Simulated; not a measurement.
CHCl2F2Si (charge +1)

The calculation's input:

```
crystal:
  periodic: [false, false, false]
  atoms:
    - {symbol: C, position_ang: [0.695241, 0.116637, -0.202828]}
    - {symbol: Cl, position_ang: [1.715242, -1.094292, 0.172614]}
    - {symbol: Cl, position_ang: [-2.310749, -0.126875, -0.249726]}
    - {symbol: F, position_ang: [-0.781241, 2.189490, 0.963596]}
    - {symbol: F, position_ang: [-0.643910, -0.078571, 2.273599]}
    - {symbol: Si, position_ang: [-0.830824, 0.618611, 0.875369]}
    - {symbol: H, position_ang: [0.895031, 0.598071, -1.167205]}
basis:
  gaussian: {orbitals: def2-SVPD}
total_charge: 1
hamiltonian: {xc: {name: PBE0}}
output: {forces: true, orbitals: {seedname: orbitals}}
```

Command:

```sh
dft run input.yaml --threads 1 --pin off --max-ram 2610MiB --events-out events.jsonl --progress --plain --runs-dir runs
```

Geometry: B3LYP/6-31G*.

Method: isolated molecule in a Gaussian basis; Kohn-Sham density functional theory, functional PBE0.

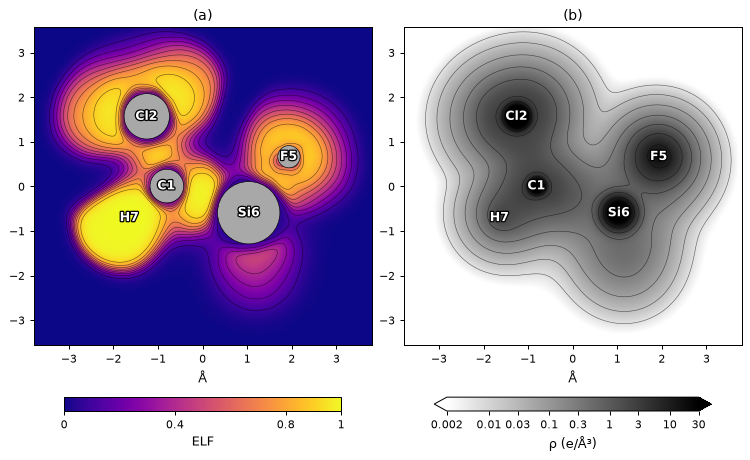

Figure 1. (a) ELF; (b) total electron density on the plane of atoms Cl2, C1 and H7. Grey discs cover the atomic cores in the ELF map.

**Interpret the plot.**

The section cuts through C, Cl, F, Si and H sites. Si–F (1.57 Å): ρ is about 1.1 e/Å³ halfway; the ELF peaks at about 0.85 in the valence shell of F, 0.6 Å from its nucleus, and is about 0.35 at the midpoint. C–Cl (1.63 Å): ρ is about 1.8 e/Å³ halfway; the ELF peaks at about 0.90 between the atoms (a covalent bond). C–Si (1.93 Å): ρ at the midpoint is about 0.9 e/Å³; the ELF peaks at about 1 between the atoms: a shared electron pair. C–H (1.10 Å): ρ at the midpoint is about 2.1 e/Å³; the ELF climbs to about 1 towards the hydrogen, as it does in any bond to H; an ordinary covalent bond to hydrogen. The ELF also peaks beside F5 and Cl2, away from the bonds: lone-pair regions.

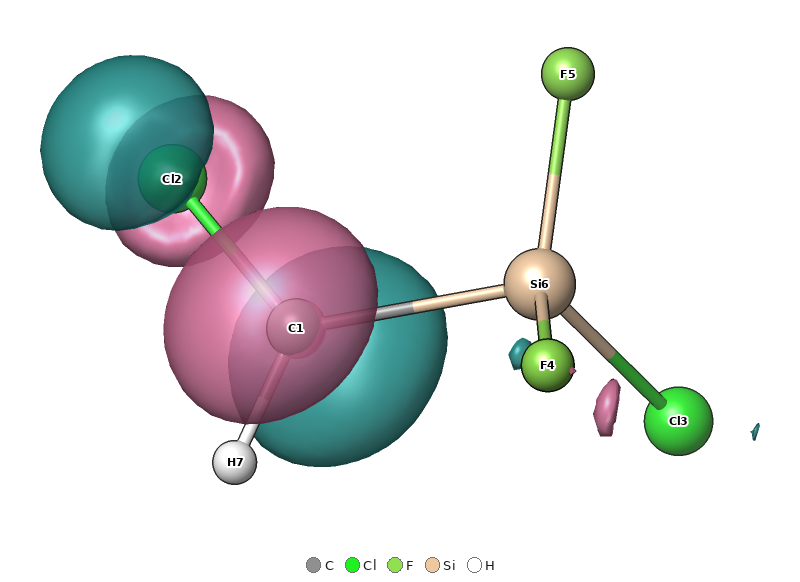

Figure 2. The LUMO at ±0.2 Å⁻³ᐟ² (teal and pink are the two phases), seen at a tilt.

**What is the character of this orbital?**

By Hirshfeld shares it lies mainly on C1 (about 55 %) and Cl2 (about 30 %); π-antibonding (π*) across C1–Cl2. Its energy is −10.88 eV.

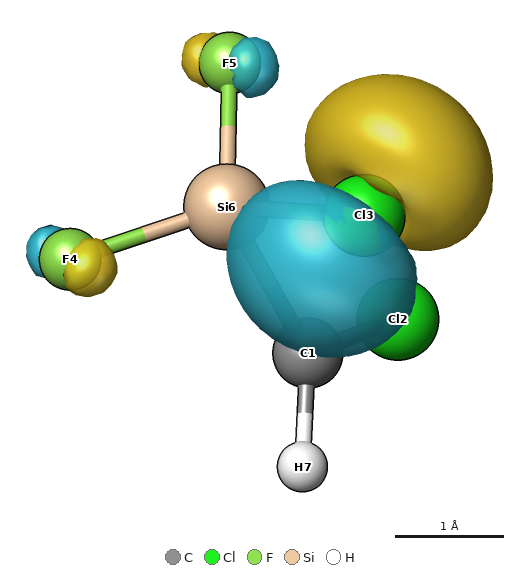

Figure 3. The HOMO−1 at ±0.2 Å⁻³ᐟ² (yellow and cyan are the two phases), seen at an oblique angle.

**Where does this orbital lie, and at what energy?**

It lies mainly on Cl3 (about 85 %); largely a lone pair of Cl3. Its energy is −15.26 eV.

Cost: the run behind this (7 atoms in its input) took 11 s of wall time on one thread of Arm Neoverse V2. The host was shared, so the time is rough. The program was a development build.
